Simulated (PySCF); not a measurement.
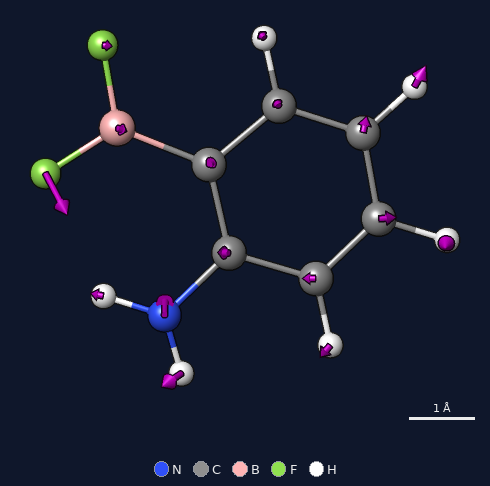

This is a relaxation of C6H6BF2N. The starting structure is drawn; purple arrows show the displacements, magnified 10 times. The two geometries are superimposed by the best rigid fit.

Style: ball-and-stick. Shown face on.

The start comes from GFN2-xTB. Its atoms were then displaced at random by about 0.01 Å.

The calculation used PBE0-D3(BJ)/def2-SVP geometry optimisation, gas phase (PySCF 2.14.0, density-fitted response routines). 

Question: Describe the change and its energy.

Answer: Over 12 geometry steps the energy falls by 3.96 kcal/mol. The atom that moves furthest after the best rigid fit is an F atom (0.090 Å). Largest moves by element: F 0.090 Å, N 0.072 Å, H 0.056 Å, C 0.030 Å, B 0.021 Å. Near-neighbour distances that change, for instance: C–C 1.344 → 1.384 Å, C–N 1.393 → 1.359 Å, C–H 1.124 → 1.093 Å, C–C 1.372 → 1.401 Å. Bond angles that change, for instance: C–N–H 116.2° → 120.0°, F–B–F 113.0° → 115.2°, C–C–C 123.4° → 121.2°. Cost: 2.7 min on 1 thread of Arm Neoverse V2 (shared host).
